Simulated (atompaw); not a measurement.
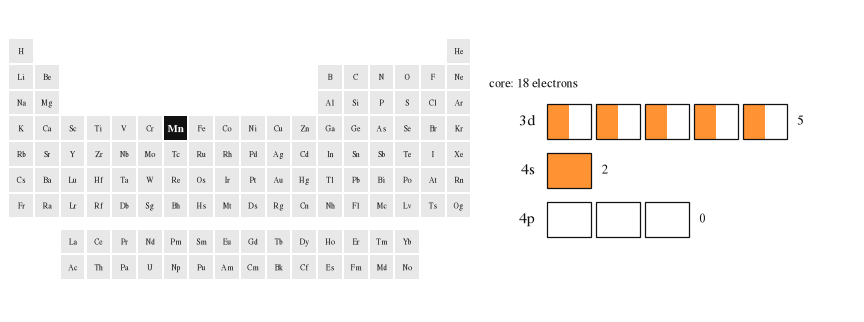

Left, the place of manganese in the periodic table; right, the valence shells of the reference configuration: a box for each of the 2l + 1 orbitals, shaded by the share of the shell that is filled, with the electron count at the right.

**Pseudopotential generation for Mn**

- system: manganese (Mn, Z = 25), core [Ar], reference valence 3d5 4s2 4p0, valence charge 7.
- method: PAW (atompaw) potential, PBEsol, scalar-relativistic, made with atompaw 4.2.0.5

### The input
```
Mn 25
GGA-PBESOL scalarrelativistic loggrid 1500 logderivrange -2 5 176
4 4 3 0 0 0
4 1 0
3 2 5
0 0 0
c
c
c
v
c
c
v
v
2
2.80 2.30 2.70 1.70
y
0.1
n
y
2.75
n
y
1.15
n
custom polynom vanderbiltortho gaussian
bessel
2.80
2.80
2.70
2.70
0.95
0.95
```

The lines that ask for output files, and the closing END, are left off the end of the input.

Command:
```bash
atompaw < Mn.input > Mn.log
```

### The program's output
```
 Completed calculations for Mn (AE)

 Exchange-correlation type: GGA, Perdew-Burke-Ernzerhof modified (PBEsol)

 Radial integration grid is logarithmic
 r0 =   3.3078265E-04 h =   8.2695663E-03   n =      1500 rmax =   8.0000000E+01

 Scalar relativistic calculation

 AEatom converged in  44 iterations
   nz     =  25.00
   delta  =       8.714396640004E-17

 All Electron Orbital energies:
  n  l      occupancy      energy
  1  0      2.0000000E+00 -4.7205478E+02
  2  0      2.0000000E+00 -5.4617386E+01
  3  0      2.0000000E+00 -6.2947362E+00
  4  0      2.0000000E+00 -3.7667844E-01
  2  1      6.0000000E+00 -4.6286427E+01
  3  1      6.0000000E+00 -4.0043915E+00
  4  1      0.0000000E+00 -9.9028604E-02
  3  2      5.0000000E+00 -4.9936669E-01

 Total energy
   Total                    :    -2314.32961167758958

 ---
 Completed calculations for Mn (SC)

 Exchange-correlation type: GGA, Perdew-Burke-Ernzerhof modified (PBEsol)

 Radial integration grid is logarithmic
 r0 =   3.3078265E-04 h =   8.2695663E-03   n =      1500 rmax =   8.0000000E+01

 Scalar relativistic calculation

 SCatom converged in   1 iterations
   nz     =  25.00
   delta  =       7.640159457553E-17

 Valence Electron Orbital energies:
  n  l      occupancy      energy
   4  0      2.0000000E+00 -3.7667844E-01
   4  1      0.0000000E+00 -9.9028604E-02
   3  2      5.0000000E+00 -4.9936669E-01

 Total energy
   Total                    :    -2314.32961168042993
   Valence                  :     -121.40359629939502

 PAW parameters:
       lmax =            2
         rc =    2.8087475578055199
        irc =         1095
   rc_shape =    2.3030704945618932
    rc_vloc =    2.7173481211471096
    rc_core =    1.7099925937133740
   Vloc: truncated form - Vps(r)=A.sin(qr)/r for r<rc
   Projector type: polynomial pseudization + Vanderbilt ortho.
   Gaussian compensation charge shape with gausstol =   1.0000E-04

 Number of basis functions     6
 No.   n  nodes  l      Energy         Cp coeff         Occ
  1    4    3    0   -0.3766784E+00 -0.2454893E+04  0.2000000E+01
  2  999    4    0    0.1000000E+00 -0.2735519E+03  0.0000000E+00
  3    4    2    1   -0.9902860E-01 -0.1172291E+04  0.0000000E+00
  4  999    3    1    0.2750000E+01 -0.6585154E+01  0.0000000E+00
  5    3    0    2   -0.4993667E+00 -0.1450934E+01  0.5000000E+01
  6  999    1    2    0.1150000E+01 -0.3025006E+01  0.0000000E+00

 Eigenvalues of overlap operator (in the basis of projectors):
    1        1.16436713E-01
    2        1.59823124E-01
    3        1.26073505E+00
    4        1.93333438E+01
    5        2.52984573E+01
    6        2.18180113E+02

 Orbital leakage outside PAW augmentation regions
   orb  is_core?  %out_of_sphere
   1 0    T           0.00
   2 0    T           0.00
   3 0    T           0.01
   4 0    F          53.33
   2 1    T           0.00
   3 1    T           0.06
   4 1    F          80.76
   3 2    F           3.94

 Summary of PAW energies
   Total valence energy     :   -121.40360341182702
   Smooth energy            :     61.55725216871215
   One center               :   -182.96085558053917
   Smooth kinetic           :     41.68951205819744
   Vloc energy              :     17.19403344324706
   Smooth exch-corr         :     -8.99356126272610
   One-center xc            :    -92.53915009609037
```

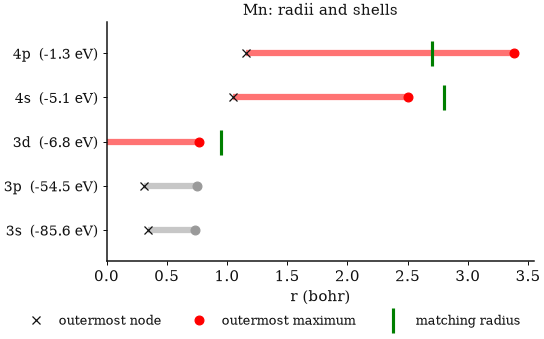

Outer shells of the all-electron reference atom: each bar runs from the outermost node (or the nucleus) to the outermost maximum of u(r); the tick is the radius chosen for the pseudo-wave. Shells without a tick have no pseudo-wave of their own. Levels, nodes and maxima are from ld1.x, scalar-relativistic.

- Radii against the shells: 3d: 0.95 bohr, outside the maximum; 4s: 2.80 bohr, outside the maximum; 4p: 2.70 bohr, between node and maximum.

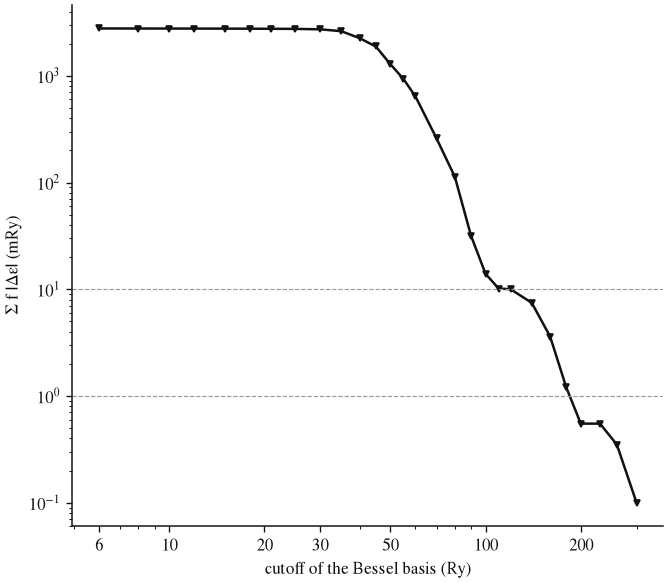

The pseudo-atom Hamiltonian at the reference potential is diagonalised in spherical Bessel functions (20 bohr box) up to the cutoff. Curve: occupation-weighted sum of the valence levels' distances from their values at 400 Ry.

- Error at 100 Ry: about 14 mRy.
- Cutoffs for 10 and 1 mRy in the occupation-weighted sum of levels: 140 Ry and 200 Ry, on the ladder of cutoffs that was run.

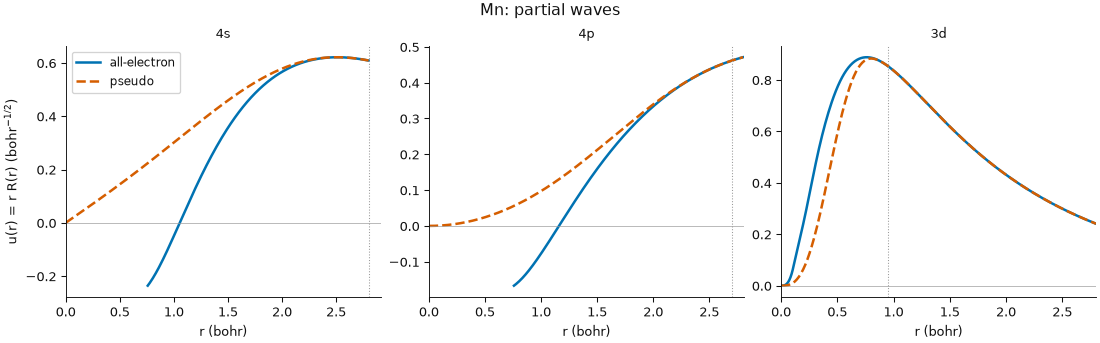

Partial waves u(r) = r R(r), all-electron (solid) and pseudo (dashed). Dotted lines mark the matching radii. The innermost oscillations of some all-electron curves aren't drawn. Pseudo-waves: 4s has no node; 4p has no node; 3d has no node.

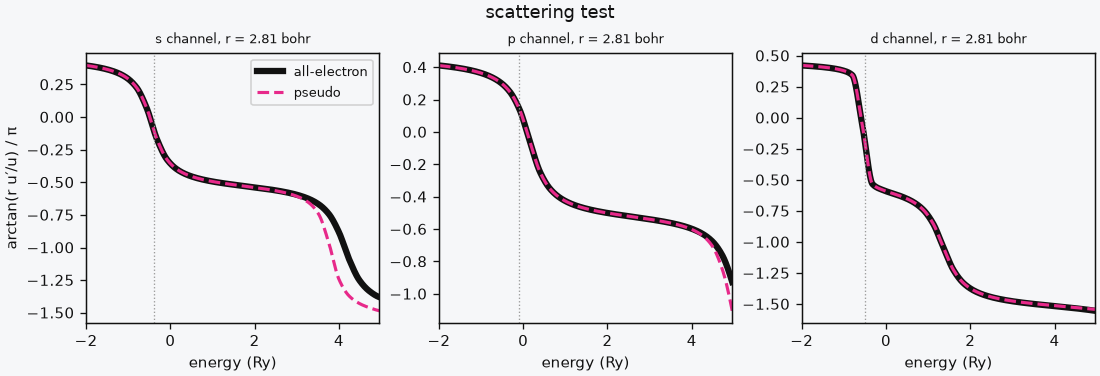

Unwrapped phase arctan(r u′/u) in units of π against energy, all-electron (solid) and pseudo (dashed); the pseudo phase is matched to the all-electron one at the reference energy. Here u = r R(r). The dotted line marks the reference energy of the channel.

- Range over which the phases agree within 0.05 rad: s: up to about 3.1 Ry; p: up to about 4.3 Ry; d: over the whole range drawn.
- Poles, where the radial function vanishes at the test radius: s: all-electron at 1.1 Ry, pseudo at 1.1 Ry; p: all-electron at 2.0 Ry, pseudo at 2.0 Ry; d: all-electron at -0.4 and 3.5 Ry, pseudo at -0.4 and 3.6 Ry.
- First channel to depart above its reference energy: the s channel: its phase error passes 0.05 rad 3.5 Ry above its reference energy, against 4.4 Ry for p.

### Key numbers

- outcome: generated
- cutoffs needed: 140 Ry and 200 Ry (the cutoffs, on a coarse ladder, from which the occupation-weighted sum of valence levels, in a spherical-Bessel basis at the reference potential, stays within 10 and 1 mRy of its value at 400 Ry); ghost states and empty shells don't enter this sum
- ghost test: no ghost state below the valence levels in the s, p, d, f channels (spherical-Bessel basis up to 400 Ry, 20 bohr box)
- lowest eigenvalue of the overlap operator S in a Bessel basis (separate test): 0.24 (s channel)
- overlap eigenvalues printed by atompaw (projector basis): 0.116, 0.16, 1.26, 19.3, 25.3, 218
- share of each valence orbital outside the PAW sphere: 4s 53 %, 4p 81 %, 3d 4 %
- range over which the phases arctan(r u′/u) at the test radius agree within 0.05 rad (a looser test near the poles than one of phase shifts): s: up to about 3.1 Ry; p: up to about 4.3 Ry; d: over the whole range computed
- valence energy, all-electron and PAW: −121.4036 and −121.4036 Ry
- hardware: 1 CPU thread, shared host
- wall time: 8.4 s
